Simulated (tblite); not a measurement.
## Geometry relaxation of C$_{3}$H$_{11}$FOSi$_{3}$

C$_{3}$H$_{11}$FOSi$_{3}$, computed with GFN2-xTB geometry optimisation, gas phase (tblite 0.8.0).

It belongs to a series of runs on one base structure; here: C replaced by Si.

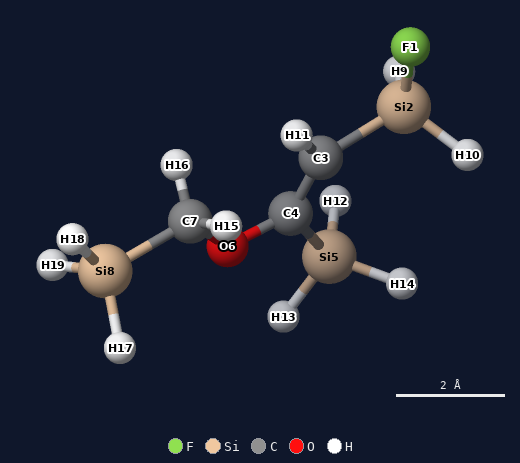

The input geometry (ball-and-stick view, seen at a tilt; atoms are numbered from 1 in the order of the input). Bond lengths as drawn: C–C 1.36 Å, C–H 1.07 to 1.10 Å, C–O 1.38 to 1.44 Å, C–Si 1.85 to 1.89 Å, F–Si 1.61 Å and H–Si 1.47 to 1.49 Å.

### Input file
```
{"job": {"kind": "relax", "xc": "GFN2-xTB", "basis": "xTB"}, "charge": 0, "multiplicity": 1}
F     -2.786300    -2.922800     0.636600
Si    -2.816500    -1.368600     0.205700
C     -1.049700    -0.812800     0.163100
C     -0.524900     0.403700    -0.147700
Si    -1.538900     1.933400    -0.608200
O      0.831900     0.668600    -0.140100
C      1.767300    -0.369300     0.194900
Si     3.582000     0.135700     0.166800
H     -3.437700    -1.238300    -1.118200
H     -3.577500    -0.598300     1.228200
H     -0.427800    -1.647500     0.421600
H     -2.347300     1.619500    -1.822500
H     -0.658200     3.099300    -0.872400
H     -2.470100     2.253200     0.490300
H      1.545300    -0.722700     1.213300
H      1.642100    -1.199400    -0.497000
H      3.849600     1.224300     1.140600
H      4.428300    -1.036700     0.527300
H      3.978400     0.587900    -1.189600
```

The first line tells a small driver script what to run in tblite; the rest is the geometry in Å.

Launch command:
```bash
OMP_NUM_THREADS=1 python <driver script> task.json out
```

### Log
```
step      E/eV     max force
  0    -708.62243    1.511
  1    -708.69093    0.893
  2    -708.72246    0.531
  3    -708.74472    0.427
  4    -708.77391    0.472
  5    -708.78979    0.339
  6    -708.79916    0.177
  7    -708.80336    0.137
  8    -708.80611    0.116
  9    -708.80851    0.111
 10    -708.81116    0.133
 11    -708.81390    0.115
 12    -708.81676    0.124
 13    -708.81954    0.119
 14    -708.82197    0.137
 15    -708.82386    0.098
 16    -708.82542    0.095
 17    -708.82690    0.110
 18    -708.82849    0.132
 19    -708.83034    0.141
 20    -708.83246    0.137
 21    -708.83476    0.117
 22    -708.83725    0.109
 23    -708.84013    0.123
 24    -708.84351    0.155
 25    -708.84714    0.192
 26    -708.85052    0.147
 27    -708.85332    0.125
 28    -708.85553    0.129
 29    -708.85750    0.125
 30    -708.85944    0.117
 31    -708.86107    0.080
 32    -708.86234    0.090
 33    -708.86347    0.099
 34    -708.86452    0.077
 35    -708.86528    0.061
 36    -708.86569    0.048
 37    -708.86590    0.036
 38    -708.86602    0.028
 39    -708.86614    0.030
 40    -708.86628    0.035
 41    -708.86642    0.031
 42    -708.86654    0.024
 43    -708.86662    0.020
 44    -708.86670    0.021
 45    -708.86677    0.026
 46    -708.86682    0.018
 47    -708.86684    0.009
```

### Trajectory as extended XYZ (Å, eV, eV/Å), 6 of the 48 frames kept, from step=0 to step=47
```
19
Properties=species:S:1:pos:R:3:forces:R:3 step=0 energy=-708.62243
F    -2.7863   -2.9228    0.6366   -0.0710   0.1260  -0.0480
Si   -2.8165   -1.3686    0.2057   -0.4480   0.9960   0.0000
C    -1.0497   -0.8128    0.1631    0.2160   0.9850  -0.3060
C    -0.5249    0.4037   -0.1477    0.2680  -1.4120   0.4660
Si   -1.5389    1.9334   -0.6082   -0.1240   0.2930  -0.3120
O     0.8319    0.6686   -0.1401    0.0000  -0.0090  -0.0410
C     1.7673   -0.3693    0.1949   -0.7780   0.1210   0.2740
Si    3.5820    0.1357    0.1668    0.9450   0.6590  -0.1470
H    -3.4377   -1.2383   -1.1182   -0.0280  -0.2660   0.1940
H    -3.5775   -0.5983    1.2282    0.1460  -0.4820  -0.2610
H    -0.4278   -1.6475    0.4216    0.6670  -0.0760   0.0680
H    -2.3473    1.6195   -1.8225    0.2610   0.0730   0.3290
H    -0.6582    3.0993   -0.8724   -0.1630  -0.3860   0.0850
H    -2.4701    2.2532    0.4903    0.1360  -0.0620  -0.0930
H     1.5453   -0.7227    1.2133   -0.1460  -0.1360  -0.1240
H     1.6421   -1.1994   -0.4970   -0.2060  -0.2850  -0.0790
H     3.8496    1.2243    1.1406   -0.1390  -0.2830  -0.2310
H     4.4283   -1.0367    0.5273   -0.3820   0.2540  -0.0780
H     3.9784    0.5879   -1.1896   -0.1550  -0.1110   0.3050
19
Properties=species:S:1:pos:R:3:forces:R:3 step=9 energy=-708.80851
F    -2.8111   -2.8399    0.6130   -0.0100   0.0310  -0.0100
Si   -2.8115   -1.2765    0.1877   -0.0040  -0.0340   0.0190
C    -1.0070   -0.8179    0.1648   -0.0410  -0.0240   0.0020
C    -0.4874    0.3794   -0.1338   -0.0550   0.0410  -0.0090
Si   -1.5177    1.9066   -0.6041    0.0120   0.0250  -0.0250
O     0.8507    0.6664   -0.1382    0.0000   0.0010   0.0000
C     1.7481   -0.3797    0.2034    0.1070  -0.0160  -0.0040
Si    3.5751    0.1817    0.1513    0.0780   0.0230   0.0000
H    -3.4704   -1.2853   -1.1175    0.0290   0.0400   0.0600
H    -3.6051   -0.6448    1.2417    0.0440   0.0020  -0.0760
H    -0.3410   -1.6349    0.4241   -0.0450   0.0020  -0.0020
H    -2.3152    1.6132   -1.8015    0.0530  -0.0400   0.0240
H    -0.6407    3.0466   -0.8620    0.0790  -0.0530   0.0160
H    -2.4435    2.2341    0.4860    0.0410  -0.0460   0.0210
H     1.5103   -0.7481    1.2092   -0.0180  -0.0210   0.0300
H     1.6083   -1.2208   -0.4883   -0.0180  -0.0150  -0.0090
H     3.8283    1.2346    1.1372   -0.0850   0.0000  -0.0700
H     4.3613   -1.0070    0.5180   -0.0740   0.0520  -0.0190
H     3.9586    0.6013   -1.1984   -0.0940   0.0310   0.0510
19
Properties=species:S:1:pos:R:3:forces:R:3 step=19 energy=-708.83034
F    -2.8248   -2.8351    0.6106   -0.0410   0.0410  -0.0120
Si   -2.8150   -1.2722    0.1869    0.0470   0.0020  -0.0260
C    -1.0089   -0.8295    0.1671    0.0080  -0.0160   0.0130
C    -0.4817    0.3646   -0.1269   -0.0400  -0.0420  -0.0020
Si   -1.4762    1.8980   -0.6009   -0.0340   0.0290   0.0170
O     0.8537    0.6519   -0.1302    0.0030  -0.1010   0.0340
C     1.7435   -0.3977    0.2083    0.1200  -0.0710   0.0230
Si    3.5497    0.2066    0.1436    0.0170   0.0050  -0.0010
H    -3.4693   -1.2512   -1.1186    0.0100  -0.0050   0.0280
H    -3.6004   -0.6137    1.2250   -0.0020  -0.0070   0.0010
H    -0.3467   -1.6469    0.4279   -0.0240  -0.0550   0.0120
H    -2.2622    1.5826   -1.7936   -0.0230   0.0280  -0.0620
H    -0.5466    2.9949   -0.8459    0.0260   0.0220  -0.0030
H    -2.3917    2.2010    0.5012   -0.0130   0.0550   0.0130
H     1.5097   -0.7719    1.2145   -0.0220   0.0140  -0.0130
H     1.6048   -1.2388   -0.4849   -0.0190   0.0180   0.0020
H     3.7444    1.2893    1.1081   -0.0120  -0.0270  -0.0170
H     4.3360   -0.9819    0.5100    0.0140   0.1250  -0.0330
H     3.8719    0.6591   -1.2097   -0.0140  -0.0150   0.0270
19
Properties=species:S:1:pos:R:3:forces:R:3 step=28 energy=-708.85553
F    -2.9156   -2.8193    0.6011   -0.0610  -0.0430   0.0090
Si   -2.8319   -1.2606    0.1823   -0.0290  -0.0360  -0.0170
C    -1.0154   -0.8957    0.1847   -0.0300   0.0490  -0.0100
C    -0.4826    0.2957   -0.1071    0.0010  -0.0060  -0.0020
Si   -1.4154    1.8720   -0.5917    0.0000   0.0210   0.0250
O     0.8517    0.5748   -0.1040    0.0330  -0.0690   0.0260
C     1.7475   -0.4721    0.2297    0.1280  -0.0150   0.0050
Si    3.5007    0.2695    0.1242    0.0440  -0.0070   0.0040
H    -3.4618   -1.1989   -1.1286   -0.0470  -0.0140  -0.0510
H    -3.5908   -0.5630    1.2081   -0.0670   0.0240   0.0650
H    -0.3843   -1.7373    0.4519    0.0360   0.0820  -0.0220
H    -2.1861    1.6254   -1.8130   -0.0190  -0.0090   0.0120
H    -0.4223    2.9196   -0.8174    0.0210  -0.0070  -0.0020
H    -2.3163    2.2552    0.5001   -0.0090  -0.0210  -0.0270
H     1.5220   -0.8493    1.2373    0.0210   0.0150  -0.0700
H     1.6170   -1.3082   -0.4716    0.0160   0.0300   0.0550
H     3.6082    1.3733    1.0795   -0.0160  -0.0310  -0.0320
H     4.4315   -0.8114    0.4695   -0.0020   0.0480  -0.0130
H     3.7342    0.7396   -1.2423   -0.0200  -0.0110   0.0440
19
Properties=species:S:1:pos:R:3:forces:R:3 step=38 energy=-708.86602
F    -2.9997   -2.8160    0.5953    0.0060   0.0040  -0.0010
Si   -2.8595   -1.2591    0.1797   -0.0040   0.0070   0.0010
C    -1.0350   -0.9070    0.1883   -0.0060  -0.0020   0.0000
C    -0.4790    0.2745   -0.0995    0.0150  -0.0150   0.0050
Si   -1.3800    1.8690   -0.5864    0.0150  -0.0080   0.0020
O     0.8617    0.5297   -0.0907    0.0060  -0.0100   0.0010
C     1.7703   -0.5106    0.2399    0.0080   0.0140  -0.0020
Si    3.4929    0.2971    0.1161   -0.0060   0.0030  -0.0020
H    -3.4828   -1.1907   -1.1375   -0.0110   0.0010   0.0020
H    -3.6138   -0.5523    1.2093   -0.0140  -0.0010  -0.0050
H    -0.3942   -1.7419    0.4521   -0.0250  -0.0130   0.0020
H    -2.1577    1.6383   -1.8063    0.0000  -0.0090  -0.0060
H    -0.3524    2.8837   -0.8057   -0.0010   0.0160  -0.0030
H    -2.2908    2.2665    0.4901    0.0020  -0.0050   0.0100
H     1.5569   -0.8890    1.2475    0.0060   0.0010  -0.0210
H     1.6508   -1.3485   -0.4584    0.0040   0.0110   0.0200
H     3.5406    1.4089    1.0639    0.0060  -0.0040  -0.0020
H     4.4944   -0.7196    0.4486   -0.0080   0.0100  -0.0030
H     3.6673    0.7763   -1.2538    0.0080   0.0000   0.0030
19
Properties=species:S:1:pos:R:3:forces:R:3 step=47 energy=-708.86684
F    -3.0048   -2.8118    0.5938    0.0000   0.0030   0.0000
Si   -2.8678   -1.2543    0.1787    0.0020   0.0020   0.0000
C    -1.0410   -0.9099    0.1893    0.0010  -0.0020   0.0000
C    -0.4766    0.2678   -0.0980   -0.0020  -0.0010   0.0020
Si   -1.3711    1.8658   -0.5853   -0.0050   0.0010  -0.0010
O     0.8637    0.5228   -0.0898   -0.0040  -0.0050  -0.0030
C     1.7766   -0.5132    0.2407   -0.0020   0.0030   0.0000
Si    3.4938    0.3050    0.1135   -0.0020  -0.0040   0.0010
H    -3.4941   -1.1879   -1.1374   -0.0030   0.0040   0.0000
H    -3.6275   -0.5507    1.2067   -0.0020   0.0020  -0.0040
H    -0.4102   -1.7523    0.4539    0.0050   0.0020   0.0010
H    -2.1493    1.6326   -1.8046    0.0000  -0.0030  -0.0070
H    -0.3485    2.8861   -0.8052   -0.0010  -0.0030   0.0010
H    -2.2814    2.2610    0.4924   -0.0020   0.0000   0.0090
H     1.5657   -0.8913    1.2483    0.0030  -0.0040  -0.0050
H     1.6597   -1.3523   -0.4557    0.0010   0.0000   0.0070
H     3.5370    1.4152    1.0633    0.0040   0.0010  -0.0060
H     4.5002   -0.7062    0.4451    0.0040   0.0010   0.0000
H     3.6660    0.7830   -1.2570    0.0030   0.0040   0.0050
```

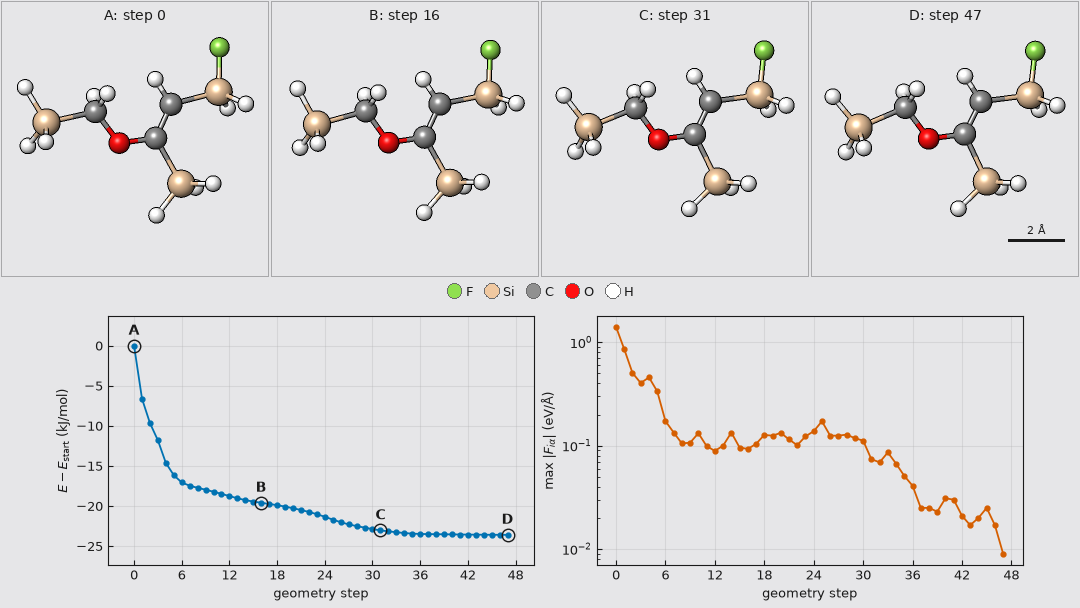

Frames of the relaxation (ball-and-stick view, seen at a tilt) above the curves, on which the letters mark them (steps are counted from 0).

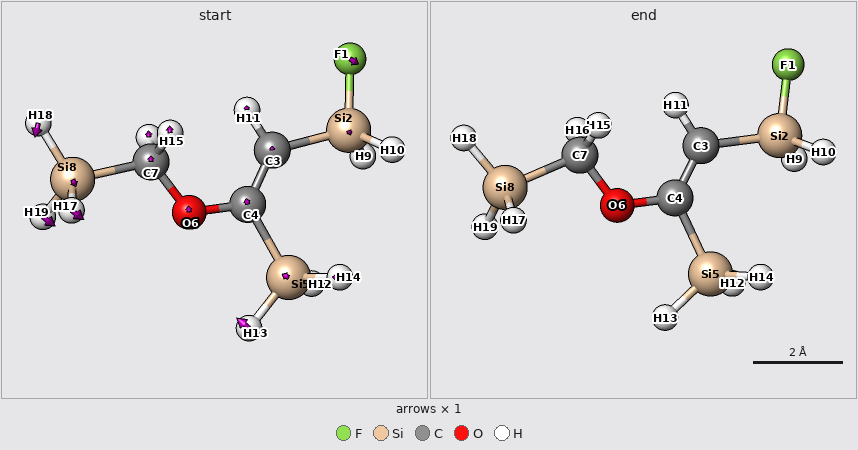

Before (left) and after (right) the relaxation, at one scale (ball-and-stick view, seen at a tilt). The pink arrows give the displacements, at true length. After 47 geometry steps the energy has fallen by 23.6 kJ/mol. Largest force component: 1.4 eV/Å at the start, 0.009 eV/Å at the end. The largest move after the best rigid fit is that of H13, 0.38 Å. Largest moves by element: H 0.38 Å, F 0.25 Å, Si 0.20 Å, O 0.16 Å, C 0.15 Å. Among the contacts that change: Si2–H10 1.489 → 1.459 Å, Si5–H12 1.492 → 1.465 Å, C3–C4 1.361 → 1.337 Å, Si5–H13 1.485 → 1.461 Å. Among the angles that change: O6–C7–Si8 115.5° → 104.5°, Si2–C3–H11 108.3° → 115.4°, F1–Si2–H9 109.5° → 103.8°. (Atoms are counted from 1 in the order of the input.)

### Key numbers

| quantity | value |
| --- | --- |
| outcome | converged |
| total energy | −708.8668 eV |
| hardware | 1 CPU thread, shared host |
| peak memory | 0.18 GiB |

Timing: the GFN2-xTB geometry optimisation behind this (19 atoms in its input) needed 0.44 s on one thread of Arm Neoverse V1. The machine was shared with other jobs, which can slow a run.
